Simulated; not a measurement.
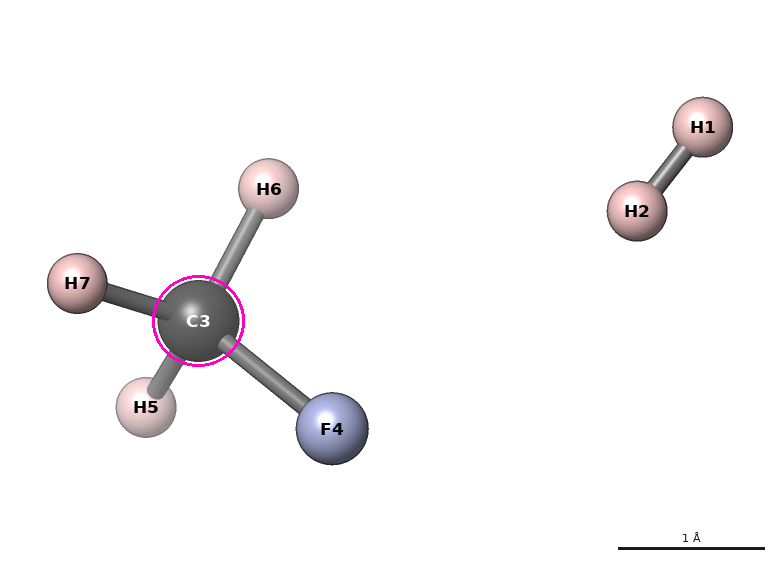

Orthographic view. Distant atoms are faded towards the background colour. The computed structure is the end point of a PBE0-D4/def2-TZVP optimisation.

Q: Name the neighbours of the circled atom.

A: The circled atom is C3; it is bonded to F4, H5, H6, H7.

Q: Which atom is farthest from the viewer?

A: H5, 1.0 Å behind the mean position.

Q: Of C3 and H7, which is nearer the viewer?

A: H7; the bond to C3 points away from the viewer, so it looks shorter than its 1.09 Å.

The PBE0-D4/def2-TZVP relaxation behind this (7 atoms in its input) took 14 s of wall time on 2 threads (processor not recorded). The program was a development build.
